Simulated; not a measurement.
## Molecular dynamics, with input and output: BH$_{2}$F (part 1 of 2)

- system: BH$_{2}$F
- method: RKS PBE-D4/6-31G*

One setting was made poor on purpose. It belongs to a series of runs on one base structure; here: dynamics from the start. Figures and captions count atoms from 1; the log counts them from 0 in places.

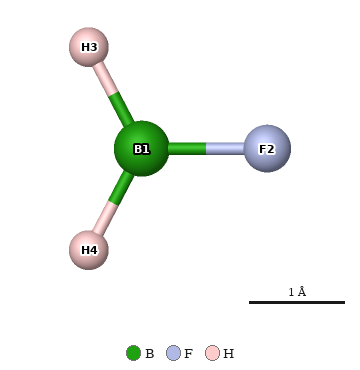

*The starting structure (ball-and-stick view, seen on its broad side; atoms are numbered from 1 in the order of the input).*

Bond lengths as drawn: B–F 1.33 Å and B–H 1.21 Å.

**Input file**
```yaml
crystal:
  periodic: [false, false, false]
  atoms:
    - { symbol: B, position_ang: [0.0, 0.0, -0.018813] }
    - { symbol: F, position_ang: [0.0, 0.0, 1.311776] }
    - { symbol: H, position_ang: [1.068211, 0.0, -0.581481] }
    - { symbol: H, position_ang: [-1.068211, 0.0, -0.581481] }
basis:
  gaussian: { orbitals: "6-31G*" }
hamiltonian:
  xc: pbe
  dispersion: d4
md:
  timestep: 1.0
  n_steps: 150
  ensemble: nvt_nose_hoover
  temperature: 1500.0
  initial_velocities: maxwell_boltzmann
  seed: 694349
  nose_hoover: { tau: 3.0, chain_length: 1 }
```

Launch command:
```bash
dft run input.yaml --threads 1 --pin off --max-ram 2048MiB --backend cpu --events-out ev --progress --plain --runs-dir out
```

**Output**
```
Engine: dft, x86_64-unknown-linux-gnu
Functional definition: PBE
  parameter kappa = 0.804
  parameter beta = 0.06672455060314922
  exchange = pbe_x(kappa = kappa, mu = beta*pi^2/3)
  correlation = pbe_c(beta = beta)
361 factors; their error is unknown
mean field evaluation 1: about -3421.6239 eV, gradient 2.1e1 eV
mean field evaluation 2: about -3420.6306 eV, gradient 3.5e1 eV
mean field evaluation 4: about -3422.4487 eV, gradient 8.5e-1 eV
mean field evaluation 8: about -3422.4227 eV, gradient 1.5e-1 eV
mean field -3422.42269186 eV, -125.7717141245 hartree, gradient 4.1e-5 eV, S^2 0.000000; 0 other end points of the search recorded, 0 dependent functions left out
the calculation of the forces begins
reference -3422.42270946 eV, -125.7717147711 hartree; 8, 8 occupied and 26, 26 virtual orbitals, 361 factors
md step     0: t =     0.00 fs  T =  1500.0 K  F+E_penalty+E_count = -3422.44395828 eV  E_kin = 0.387780 eV  conserved = -3422.05617829 eV  (22 SCF iters)
these checks for a lower state are left out or cut short: starts, cluster_reference, orbital_swaps, neighbouring_geometries, increment
361 factors; their error is unknown
mean field evaluation 16: about -3422.4035 eV, gradient 1.7e0 eV
mean field -3422.38743617 eV, -125.7704185016 hartree, gradient 1.8e-5 eV, S^2 0.000000; 0 other end points of the search recorded, 0 dependent functions left out
the calculation of the forces begins
reference -3422.38745361 eV, -125.7704191427 hartree; 8, 8 occupied and 26, 26 virtual orbitals, 361 factors
md step     1: t =     1.00 fs  T =  1371.8 K  F+E_penalty+E_count = -3422.40863888 eV  E_kin = 0.354635 eV  conserved = -3422.05486296 eV  (23 SCF iters, 3 dispersion substeps)
[... from here on the SCF iterations and repeated set-up lines of each step are left out, up to the last step ...]
md step     2: t =     2.00 fs  T =  1088.5 K  F+E_penalty+E_count = -3422.32440197 eV  E_kin = 0.281410 eV  conserved = -3422.05122223 eV  (23 SCF iters, 3 dispersion substeps)
md step     3: t =     3.00 fs  T =   858.5 K  F+E_penalty+E_count = -3422.24210312 eV  E_kin = 0.221930 eV  conserved = -3422.04896701 eV  (24 SCF iters, 3 dispersion substeps)
md step     4: t =     4.00 fs  T =   801.9 K  F+E_penalty+E_count = -3422.19127498 eV  E_kin = 0.207319 eV  conserved = -3422.05011551 eV  (24 SCF iters, 3 dispersion substeps)
md step     5: t =     5.00 fs  T =   873.2 K  F+E_penalty+E_count = -3422.15180394 eV  E_kin = 0.225730 eV  conserved = -3422.05192624 eV  (24 SCF iters, 3 dispersion substeps)
md step     6: t =     6.00 fs  T =   935.8 K  F+E_penalty+E_count = -3422.08065012 eV  E_kin = 0.241911 eV  conserved = -3422.05082447 eV  (23 SCF iters, 3 dispersion substeps)
md step     7: t =     7.00 fs  T =   884.9 K  F+E_penalty+E_count = -3421.95576238 eV  E_kin = 0.228762 eV  conserved = -3422.04646917 eV  (24 SCF iters, 3 dispersion substeps)
md step     8: t =     8.00 fs  T =   717.6 K  F+E_penalty+E_count = -3421.79235957 eV  E_kin = 0.185520 eV  conserved = -3422.04092000 eV  (26 SCF iters, 3 dispersion substeps)
md step     9: t =     9.00 fs  T =   527.8 K  F+E_penalty+E_count = -3421.62968575 eV  E_kin = 0.136444 eV  conserved = -3422.03606664 eV  (25 SCF iters, 3 dispersion substeps)
md step    10: t =    10.00 fs  T =   523.7 K  F+E_penalty+E_count = -3421.51557277 eV  E_kin = 0.135400 eV  conserved = -3422.03281643 eV  (26 SCF iters, 3 dispersion substeps)
md step    11: t =    11.00 fs  T =  1268.5 K  F+E_penalty+E_count = -3421.50430063 eV  E_kin = 0.327925 eV  conserved = -3422.03158696 eV  (26 SCF iters, 3 dispersion substeps)
md step    12: t =    12.00 fs  T =  4114.6 K  F+E_penalty+E_count = -3421.64865129 eV  E_kin = 1.063713 eV  conserved = -3422.03283789 eV  (26 SCF iters, 3 dispersion substeps)
md step    13: t =    13.00 fs  T =  8217.5 K  F+E_penalty+E_count = -3421.92220516 eV  E_kin = 2.124400 eV  conserved = -3422.03819677 eV  (24 SCF iters, 5 dispersion substeps)
md step    14: t =    14.00 fs  T =  6165.2 K  F+E_penalty+E_count = -3422.10748730 eV  E_kin = 1.593836 eV  conserved = -3422.04643164 eV  (23 SCF iters, 5 dispersion substeps)
md step    15: t =    15.00 fs  T =  2193.1 K  F+E_penalty+E_count = -3422.12074414 eV  E_kin = 0.566960 eV  conserved = -3422.05092505 eV  (24 SCF iters, 5 dispersion substeps)
md step    16: t =    16.00 fs  T =   594.9 K  F+E_penalty+E_count = -3422.08353389 eV  E_kin = 0.153802 eV  conserved = -3422.05166148 eV  (24 SCF iters, 5 dispersion substeps)
md step    17: t =    17.00 fs  T =   161.3 K  F+E_penalty+E_count = -3422.06347423 eV  E_kin = 0.041694 eV  conserved = -3422.05130466 eV  (24 SCF iters, 5 dispersion substeps)
md step    18: t =    18.00 fs  T =    95.2 K  F+E_penalty+E_count = -3422.07390785 eV  E_kin = 0.024611 eV  conserved = -3422.05126871 eV  (22 SCF iters, 5 dispersion substeps)
md step    19: t =    19.00 fs  T =   151.8 K  F+E_penalty+E_count = -3422.11026740 eV  E_kin = 0.039252 eV  conserved = -3422.05181691 eV  (24 SCF iters, 5 dispersion substeps)
md step    20: t =    20.00 fs  T =   261.5 K  F+E_penalty+E_count = -3422.16364392 eV  E_kin = 0.067613 eV  conserved = -3422.05271927 eV  (24 SCF iters, 5 dispersion substeps)
md step    21: t =    21.00 fs  T =   407.7 K  F+E_penalty+E_count = -3422.22525169 eV  E_kin = 0.105386 eV  conserved = -3422.05367880 eV  (24 SCF iters, 5 dispersion substeps)
md step    22: t =    22.00 fs  T =   593.1 K  F+E_penalty+E_count = -3422.28763929 eV  E_kin = 0.153327 eV  conserved = -3422.05448870 eV  (24 SCF iters, 5 dispersion substeps)
md step    23: t =    23.00 fs  T =   828.3 K  F+E_penalty+E_count = -3422.34446711 eV  E_kin = 0.214121 eV  conserved = -3422.05505199 eV  (24 SCF iters, 5 dispersion substeps)
md step    24: t =    24.00 fs  T =  1119.0 K  F+E_penalty+E_count = -3422.38959233 eV  E_kin = 0.289294 eV  conserved = -3422.05536435 eV  (24 SCF iters, 5 dispersion substeps)
md step    25: t =    25.00 fs  T =  1445.1 K  F+E_penalty+E_count = -3422.41585949 eV  E_kin = 0.373587 eV  conserved = -3422.05547977 eV  (24 SCF iters, 5 dispersion substeps)
md step    26: t =    26.00 fs  T =  1732.9 K  F+E_penalty+E_count = -3422.41438612 eV  E_kin = 0.447994 eV  conserved = -3422.05544460 eV  (24 SCF iters, 5 dispersion substeps)
md step    27: t =    27.00 fs  T =  1861.8 K  F+E_penalty+E_count = -3422.37599069 eV  E_kin = 0.481305 eV  conserved = -3422.05521324 eV  (24 SCF iters, 5 dispersion substeps)
md step    28: t =    28.00 fs  T =  1743.1 K  F+E_penalty+E_count = -3422.29581679 eV  E_kin = 0.450614 eV  conserved = -3422.05461317 eV  (24 SCF iters, 5 dispersion substeps)
md step    29: t =    29.00 fs  T =  1407.0 K  F+E_penalty+E_count = -3422.17853573 eV  E_kin = 0.363725 eV  conserved = -3422.05344085 eV  (24 SCF iters, 5 dispersion substeps)
md step    30: t =    30.00 fs  T =   975.2 K  F+E_penalty+E_count = -3422.03919528 eV  E_kin = 0.252111 eV  conserved = -3422.05164719 eV  (24 SCF iters, 5 dispersion substeps)
md step    31: t =    31.00 fs  T =   562.4 K  F+E_penalty+E_count = -3421.89927365 eV  E_kin = 0.145405 eV  conserved = -3422.04944860 eV  (24 SCF iters, 5 dispersion substeps)
md step    32: t =    32.00 fs  T =   234.0 K  F+E_penalty+E_count = -3421.78258884 eV  E_kin = 0.060504 eV  conserved = -3422.04729421 eV  (24 SCF iters, 5 dispersion substeps)
md step    33: t =    33.00 fs  T =    43.3 K  F+E_penalty+E_count = -3421.71449890 eV  E_kin = 0.011204 eV  conserved = -3422.04579445 eV  (24 SCF iters, 5 dispersion substeps)
md step    34: t =    34.00 fs  T =   139.5 K  F+E_penalty+E_count = -3421.72377455 eV  E_kin = 0.036051 eV  conserved = -3422.04569567 eV  (24 SCF iters, 5 dispersion substeps)
md step    35: t =    35.00 fs  T =  1045.1 K  F+E_penalty+E_count = -3421.84100334 eV  E_kin = 0.270186 eV  conserved = -3422.04769711 eV  (24 SCF iters, 5 dispersion substeps)
md step    36: t =    36.00 fs  T =  4010.5 K  F+E_penalty+E_count = -3422.06951029 eV  E_kin = 1.036803 eV  conserved = -3422.05124271 eV  (24 SCF iters, 5 dispersion substeps)
md step    37: t =    37.00 fs  T =  7912.7 K  F+E_penalty+E_count = -3422.28916854 eV  E_kin = 2.045586 eV  conserved = -3422.05209824 eV  (22 SCF iters, 5 dispersion substeps)
md step    38: t =    38.00 fs  T =  5846.3 K  F+E_penalty+E_count = -3422.31058765 eV  E_kin = 1.511375 eV  conserved = -3422.04845044 eV  (23 SCF iters, 5 dispersion substeps)
md step    39: t =    39.00 fs  T =  2102.7 K  F+E_penalty+E_count = -3422.22973832 eV  E_kin = 0.543602 eV  conserved = -3422.04588370 eV  (24 SCF iters, 5 dispersion substeps)
md step    40: t =    40.00 fs  T =   633.4 K  F+E_penalty+E_count = -3422.18754993 eV  E_kin = 0.163737 eV  conserved = -3422.04561917 eV  (24 SCF iters, 5 dispersion substeps)
md step    41: t =    41.00 fs  T =   266.7 K  F+E_penalty+E_count = -3422.19706638 eV  E_kin = 0.068938 eV  conserved = -3422.04691703 eV  (24 SCF iters, 5 dispersion substeps)
md step    42: t =    42.00 fs  T =   218.4 K  F+E_penalty+E_count = -3422.23417668 eV  E_kin = 0.056466 eV  conserved = -3422.04904012 eV  (24 SCF iters, 5 dispersion substeps)
md step    43: t =    43.00 fs  T =   238.5 K  F+E_penalty+E_count = -3422.27543017 eV  E_kin = 0.061651 eV  conserved = -3422.05123186 eV  (24 SCF iters, 5 dispersion substeps)
md step    44: t =    44.00 fs  T =   252.1 K  F+E_penalty+E_count = -3422.30474522 eV  E_kin = 0.065180 eV  conserved = -3422.05266816 eV  (24 SCF iters, 5 dispersion substeps)
md step    45: t =    45.00 fs  T =   247.8 K  F+E_penalty+E_count = -3422.31669612 eV  E_kin = 0.064056 eV  conserved = -3422.05273010 eV  (24 SCF iters, 5 dispersion substeps)
md step    46: t =    46.00 fs  T =   257.3 K  F+E_penalty+E_count = -3422.31922292 eV  E_kin = 0.066505 eV  conserved = -3422.05159272 eV  (24 SCF iters, 5 dispersion substeps)
md step    47: t =    47.00 fs  T =   357.0 K  F+E_penalty+E_count = -3422.33086218 eV  E_kin = 0.092299 eV  conserved = -3422.05058533 eV  (24 SCF iters, 5 dispersion substeps)
md step    48: t =    48.00 fs  T =   661.2 K  F+E_penalty+E_count = -3422.36705715 eV  E_kin = 0.170938 eV  conserved = -3422.05129275 eV  (24 SCF iters, 5 dispersion substeps)
md step    49: t =    49.00 fs  T =  1277.1 K  F+E_penalty+E_count = -3422.41829696 eV  E_kin = 0.330150 eV  conserved = -3422.05347574 eV  (24 SCF iters, 5 dispersion substeps)
md step    50: t =    50.00 fs  T =  2155.4 K  F+E_penalty+E_count = -3422.43767623 eV  E_kin = 0.557216 eV  conserved = -3422.05445580 eV  (24 SCF iters, 5 dispersion substeps)
md step    51: t =    51.00 fs  T =  2846.9 K  F+E_penalty+E_count = -3422.36390901 eV  E_kin = 0.735976 eV  conserved = -3422.05203299 eV  (24 SCF iters, 5 dispersion substeps)
md step    52: t =    52.00 fs  T =  2734.5 K  F+E_penalty+E_count = -3422.18100142 eV  E_kin = 0.706921 eV  conserved = -3422.04733691 eV  (25 SCF iters, 5 dispersion substeps)
md step    53: t =    53.00 fs  T =  1922.0 K  F+E_penalty+E_count = -3421.94662178 eV  E_kin = 0.496888 eV  conserved = -3422.04287058 eV  (25 SCF iters, 5 dispersion substeps)
md step    54: t =    54.00 fs  T =  1081.6 K  F+E_penalty+E_count = -3421.74026072 eV  E_kin = 0.279613 eV  conserved = -3422.03981488 eV  (25 SCF iters, 5 dispersion substeps)
md step    55: t =    55.00 fs  T =   598.0 K  F+E_penalty+E_count = -3421.61127938 eV  E_kin = 0.154599 eV  conserved = -3422.03853256 eV  (26 SCF iters, 5 dispersion substeps)
md step    56: t =    56.00 fs  T =   533.1 K  F+E_penalty+E_count = -3421.57456396 eV  E_kin = 0.137808 eV  conserved = -3422.03933895 eV  (22 SCF iters, 5 dispersion substeps)
md step    57: t =    57.00 fs  T =   882.8 K  F+E_penalty+E_count = -3421.61649521 eV  E_kin = 0.228229 eV  conserved = -3422.04237319 eV  (24 SCF iters, 5 dispersion substeps)
md step    58: t =    58.00 fs  T =  1577.5 K  F+E_penalty+E_count = -3421.68450761 eV  E_kin = 0.407812 eV  conserved = -3422.04620043 eV  (23 SCF iters, 5 dispersion substeps)
md step    59: t =    59.00 fs  T =  2281.0 K  F+E_penalty+E_count = -3421.68666184 eV  E_kin = 0.589678 eV  conserved = -3422.04363933 eV  (23 SCF iters, 5 dispersion substeps)
md step    60: t =    60.00 fs  T =  2694.9 K  F+E_penalty+E_count = -3421.61386481 eV  E_kin = 0.696690 eV  conserved = -3422.02411314 eV  (23 SCF iters, 5 dispersion substeps)
md step    61: t =    61.00 fs  T =  3304.9 K  F+E_penalty+E_count = -3421.71541512 eV  E_kin = 0.854390 eV  conserved = -3422.01479595 eV  (23 SCF iters, 5 dispersion substeps)
md step    62: t =    62.00 fs  T =  3821.8 K  F+E_penalty+E_count = -3422.08155761 eV  E_kin = 0.988010 eV  conserved = -3422.04101487 eV  (23 SCF iters, 5 dispersion substeps)
md step    63: t =    63.00 fs  T =  2952.2 K  F+E_penalty+E_count = -3422.34622636 eV  E_kin = 0.763209 eV  conserved = -3422.05647066 eV  (23 SCF iters, 5 dispersion substeps)
md step    64: t =    64.00 fs  T =  1510.3 K  F+E_penalty+E_count = -3422.38506662 eV  E_kin = 0.390441 eV  conserved = -3422.05690370 eV  (23 SCF iters, 5 dispersion substeps)
md step    65: t =    65.00 fs  T =   583.7 K  F+E_penalty+E_count = -3422.33336130 eV  E_kin = 0.150910 eV  conserved = -3422.05446742 eV  (24 SCF iters, 5 dispersion substeps)
md step    66: t =    66.00 fs  T =   182.9 K  F+E_penalty+E_count = -3422.28612919 eV  E_kin = 0.047291 eV  conserved = -3422.05282457 eV  (24 SCF iters, 5 dispersion substeps)
md step    67: t =    67.00 fs  T =    75.2 K  F+E_penalty+E_count = -3422.27189568 eV  E_kin = 0.019428 eV  conserved = -3422.05245708 eV  (24 SCF iters, 5 dispersion substeps)
md step    68: t =    68.00 fs  T =   123.2 K  F+E_penalty+E_count = -3422.29027592 eV  E_kin = 0.031858 eV  conserved = -3422.05324716 eV  (24 SCF iters, 5 dispersion substeps)
md step    69: t =    69.00 fs  T =   265.7 K  F+E_penalty+E_count = -3422.32852912 eV  E_kin = 0.068689 eV  conserved = -3422.05487958 eV  (24 SCF iters, 5 dispersion substeps)
md step    70: t =    70.00 fs  T =   461.6 K  F+E_penalty+E_count = -3422.36445413 eV  E_kin = 0.119326 eV  conserved = -3422.05659583 eV  (24 SCF iters, 5 dispersion substeps)
md step    71: t =    71.00 fs  T =   656.6 K  F+E_penalty+E_count = -3422.36863978 eV  E_kin = 0.169751 eV  conserved = -3422.05670401 eV  (24 SCF iters, 5 dispersion substeps)
md step    72: t =    72.00 fs  T =   810.0 K  F+E_penalty+E_count = -3422.32012262 eV  E_kin = 0.209397 eV  conserved = -3422.05286071 eV  (24 SCF iters, 5 dispersion substeps)
md step    73: t =    73.00 fs  T =  1038.4 K  F+E_penalty+E_count = -3422.24185149 eV  E_kin = 0.268454 eV  conserved = -3422.04580403 eV  (24 SCF iters, 5 dispersion substeps)
md step    74: t =    74.00 fs  T =  1749.7 K  F+E_penalty+E_count = -3422.20869594 eV  E_kin = 0.452333 eV  conserved = -3422.04394101 eV  (24 SCF iters, 5 dispersion substeps)
md step    75: t =    75.00 fs  T =  3171.0 K  F+E_penalty+E_count = -3422.23501220 eV  E_kin = 0.819766 eV  conserved = -3422.05144824 eV  (21 SCF iters, 5 dispersion substeps)
md step    76: t =    76.00 fs  T =  4043.4 K  F+E_penalty+E_count = -3422.15863645 eV  E_kin = 1.045304 eV  conserved = -3422.05426014 eV  (23 SCF iters, 5 dispersion substeps)
md step    77: t =    77.00 fs  T =  2916.4 K  F+E_penalty+E_count = -3421.86527921 eV  E_kin = 0.753953 eV  conserved = -3422.04478039 eV  (23 SCF iters, 5 dispersion substeps)
md step    78: t =    78.00 fs  T =  1216.0 K  F+E_penalty+E_count = -3421.52598284 eV  E_kin = 0.314357 eV  conserved = -3422.03245642 eV  (24 SCF iters, 5 dispersion substeps)
md step    79: t =    79.00 fs  T =   408.7 K  F+E_penalty+E_count = -3421.35378024 eV  E_kin = 0.105663 eV  conserved = -3422.02700309 eV  (24 SCF iters, 5 dispersion substeps)
md step    80: t =    80.00 fs  T =   608.4 K  F+E_penalty+E_count = -3421.41433548 eV  E_kin = 0.157284 eV  conserved = -3422.03053151 eV  (24 SCF iters, 5 dispersion substeps)
md step    81: t =    81.00 fs  T =  1586.4 K  F+E_penalty+E_count = -3421.65432049 eV  E_kin = 0.410112 eV  conserved = -3422.03901823 eV  (24 SCF iters, 5 dispersion substeps)
md step    82: t =    82.00 fs  T =  2785.8 K  F+E_penalty+E_count = -3421.94636943 eV  E_kin = 0.720189 eV  conserved = -3422.04692475 eV  (23 SCF iters, 5 dispersion substeps)
md step    83: t =    83.00 fs  T =  3141.9 K  F+E_penalty+E_count = -3422.14400252 eV  E_kin = 0.812240 eV  conserved = -3422.05094628 eV  (23 SCF iters, 5 dispersion substeps)
md step    84: t =    84.00 fs  T =  2363.0 K  F+E_penalty+E_count = -3422.19032200 eV  E_kin = 0.610885 eV  conserved = -3422.04985050 eV  (23 SCF iters, 5 dispersion substeps)
md step    85: t =    85.00 fs  T =  1389.8 K  F+E_penalty+E_count = -3422.16020299 eV  E_kin = 0.359296 eV  conserved = -3422.04617882 eV  (23 SCF iters, 5 dispersion substeps)
md step    86: t =    86.00 fs  T =   841.2 K  F+E_penalty+E_count = -3422.14848449 eV  E_kin = 0.217461 eV  conserved = -3422.04505189 eV  (23 SCF iters, 5 dispersion substeps)
md step    87: t =    87.00 fs  T =   678.0 K  F+E_penalty+E_count = -3422.18060447 eV  E_kin = 0.175273 eV  conserved = -3422.04702319 eV  (24 SCF iters, 5 dispersion substeps)
md step    88: t =    88.00 fs  T =   697.1 K  F+E_penalty+E_count = -3422.23244127 eV  E_kin = 0.180213 eV  conserved = -3422.04949316 eV  (24 SCF iters, 5 dispersion substeps)
md step    89: t =    89.00 fs  T =   762.0 K  F+E_penalty+E_count = -3422.27553187 eV  E_kin = 0.196984 eV  conserved = -3422.05091093 eV  (24 SCF iters, 5 dispersion substeps)
md step    90: t =    90.00 fs  T =   819.4 K  F+E_penalty+E_count = -3422.29534621 eV  E_kin = 0.211828 eV  conserved = -3422.05102524 eV  (23 SCF iters, 5 dispersion substeps)
md step    91: t =    91.00 fs  T =   872.7 K  F+E_penalty+E_count = -3422.29162237 eV  E_kin = 0.225611 eV  conserved = -3422.05018286 eV  (23 SCF iters, 5 dispersion substeps)
md step    92: t =    92.00 fs  T =   960.2 K  F+E_penalty+E_count = -3422.27320633 eV  E_kin = 0.248227 eV  conserved = -3422.04901621 eV  (24 SCF iters, 5 dispersion substeps)
md step    93: t =    93.00 fs  T =  1134.2 K  F+E_penalty+E_count = -3422.25052909 eV  E_kin = 0.293225 eV  conserved = -3422.04815234 eV  (22 SCF iters, 5 dispersion substeps)
md step    94: t =    94.00 fs  T =  1427.6 K  F+E_penalty+E_count = -3422.22717975 eV  E_kin = 0.369059 eV  conserved = -3422.04796399 eV  (24 SCF iters, 5 dispersion substeps)
md step    95: t =    95.00 fs  T =  1788.4 K  F+E_penalty+E_count = -3422.19226236 eV  E_kin = 0.462332 eV  conserved = -3422.04835951 eV  (24 SCF iters, 5 dispersion substeps)
md step    96: t =    96.00 fs  T =  2020.5 K  F+E_penalty+E_count = -3422.11901137 eV  E_kin = 0.522341 eV  conserved = -3422.04845725 eV  (24 SCF iters, 5 dispersion substeps)
md step    97: t =    97.00 fs  T =  1892.3 K  F+E_penalty+E_count = -3421.98215158 eV  E_kin = 0.489205 eV  conserved = -3422.04658984 eV  (25 SCF iters, 5 dispersion substeps)
md step    98: t =    98.00 fs  T =  1421.6 K  F+E_penalty+E_count = -3421.79275787 eV  E_kin = 0.367522 eV  conserved = -3422.04201985 eV  (23 SCF iters, 5 dispersion substeps)
md step    99: t =    99.00 fs  T =   909.1 K  F+E_penalty+E_count = -3421.60877501 eV  E_kin = 0.235016 eV  conserved = -3422.03703498 eV  (24 SCF iters, 5 dispersion substeps)
md step   100: t =   100.00 fs  T =   666.2 K  F+E_penalty+E_count = -3421.49578768 eV  E_kin = 0.172234 eV  conserved = -3422.03445328 eV  (24 SCF iters, 5 dispersion substeps)
md step   101: t =   101.00 fs  T =   920.1 K  F+E_penalty+E_count = -3421.48920531 eV  E_kin = 0.237872 eV  conserved = -3422.03386645 eV  (24 SCF iters, 5 dispersion substeps)
md step   102: t =   102.00 fs  T =  1923.9 K  F+E_penalty+E_count = -3421.59636926 eV  E_kin = 0.497371 eV  conserved = -3422.03415887 eV  (23 SCF iters, 5 dispersion substeps)
md step   103: t =   103.00 fs  T =  3604.7 K  F+E_penalty+E_count = -3421.78992538 eV  E_kin = 0.931888 eV  conserved = -3422.03686706 eV  (23 SCF iters, 5 dispersion substeps)
md step   104: t =   104.00 fs  T =  4460.2 K  F+E_penalty+E_count = -3421.96654419 eV  E_kin = 1.153057 eV  conserved = -3422.04061735 eV  (24 SCF iters, 5 dispersion substeps)
md step   105: t =   105.00 fs  T =  3328.4 K  F+E_penalty+E_count = -3422.03181886 eV  E_kin = 0.860457 eV  conserved = -3422.04104422 eV  (24 SCF iters, 5 dispersion substeps)
md step   106: t =   106.00 fs  T =  1796.5 K  F+E_penalty+E_count = -3422.03341878 eV  E_kin = 0.464435 eV  conserved = -3422.04021322 eV  (25 SCF iters, 5 dispersion substeps)
md step   107: t =   107.00 fs  T =   961.8 K  F+E_penalty+E_count = -3422.05039019 eV  E_kin = 0.248651 eV  conserved = -3422.04050375 eV  (25 SCF iters, 5 dispersion substeps)
md step   108: t =   108.00 fs  T =   682.0 K  F+E_penalty+E_count = -3422.10585567 eV  E_kin = 0.176318 eV  conserved = -3422.04234763 eV  (23 SCF iters, 5 dispersion substeps)
md step   109: t =   109.00 fs  T =   656.4 K  F+E_penalty+E_count = -3422.18589805 eV  E_kin = 0.169684 eV  conserved = -3422.04555518 eV  (23 SCF iters, 5 dispersion substeps)
```

The PBE-D4/6-31G* dynamics run behind this (4 atoms in its input) took 21 s (wall time) on one thread of AMD EPYC 9R45 (Zen 5), with a peak memory of 0.087 GiB. The host was shared, so the time is rough. The program was a development build.
